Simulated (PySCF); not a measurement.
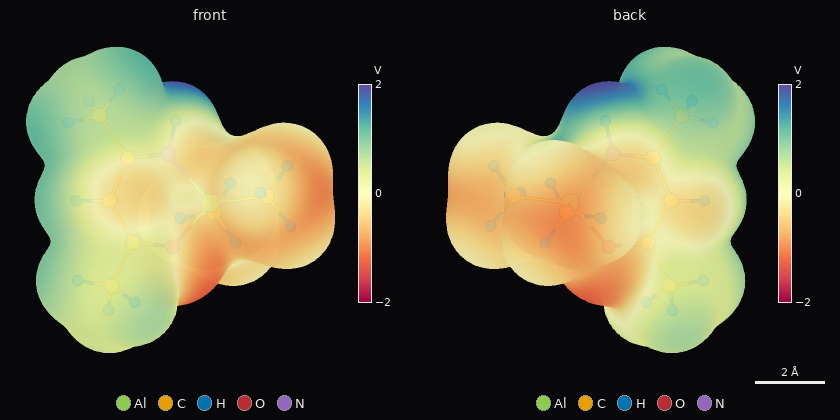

Figure. C7H14AlNO (AlMe2(acnac)). The electrostatic potential painted on the density surface at 0.002 e/bohr³, seen from the front and from behind; the colour scale runs from red (negative) to blue (positive).

Geometry: PBE0-D3(BJ)/def2-SVP.

All numbers below come from PBE0/pcSseg-1 Al:pcSseg-2, SCF density, gas phase, non-relativistic (PySCF).

Input file:

```
{"job": {"kind": "nmr", "xc": "PBE0", "basis": {"default": "pcSseg-1", "Al": "pcSseg-2"}}, "charge": 0, "multiplicity": 1}
Al     1.179838     0.142766     0.889948
C      0.910182     0.208021     2.837315
H     -0.157846     0.250731     3.110895
H      1.395661     1.091911     3.286066
H      1.339634    -0.673228     3.346101
C      3.005615     0.159367     0.160699
H      3.018613     0.166142    -0.942479
H      3.590540    -0.718921     0.486600
H      3.567608     1.047708     0.497398
O      0.131155     1.414464     0.055180
C     -0.892783     1.273125    -0.699770
C     -1.512936     2.548358    -1.178665
C     -1.422318     0.040831    -1.075123
C     -0.890784    -1.206573    -0.671155
C     -1.561460    -2.459940    -1.158789
N      0.157771    -1.319916     0.116439
H     -2.379932     2.381942    -1.829293
H     -1.816971     3.148182    -0.306838
H     -0.754187     3.136279    -1.717767
H     -2.295431     0.034075    -1.725753
H     -2.366197    -2.247194    -1.872471
H     -1.989766    -3.010611    -0.306116
H     -0.826354    -3.120705    -1.644053
H      0.412659    -2.287322     0.301612
```

Command:

```sh
OMP_NUM_THREADS=2 python probes_run.py task.json out
```

Describe the electrostatic potential map.

The most negative region (about −1.3 V) lies over O10, the most positive (about +1.9 V) over H24. O10 is a likely acceptor of a hydrogen bond.

Timing: the PBE0/pcSseg-1 Al:pcSseg-2 NMR shielding run behind this (24 atoms in its input) took 58 s on 2 threads of Intel Xeon Platinum 8375C, with a peak memory of 2.2 GiB. The host was shared with other jobs, which can slow a run.
